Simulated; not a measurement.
# Electrostatic potential of CO on 2H-WSe₂, other site

CO on 2H-WSe₂, other site between vacuum on both sides (PBE-D4, 6 × 6 k-points in the plane). The curve is the electrostatic potential energy of an electron, averaged over planes parallel to the surface; zero is the valence edge.

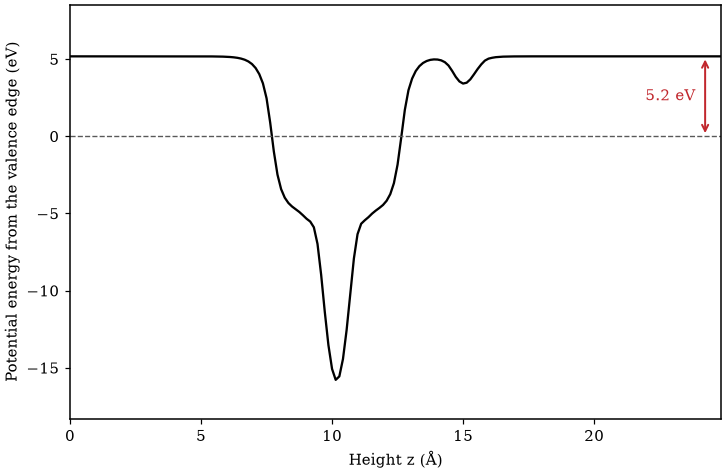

Away from the layers the potential is flat, and its height above the valence edge is the ionisation energy: 5.2 eV on both faces. Near the atoms the curve depends on how their cores are smoothed; only its flat parts count here. PBE puts the valence edge too high as a rule, so measured ionisation energies tend to be larger.

Values given without a source come from calculations.

Cost of the run (SCF and DOS, PBE-D4, W9CSe18O, 29 atoms, k-mesh 6×6×1, cutoff 420 eV): 21 min of wall time on 4 threads of Arm Neoverse V1, shared host.
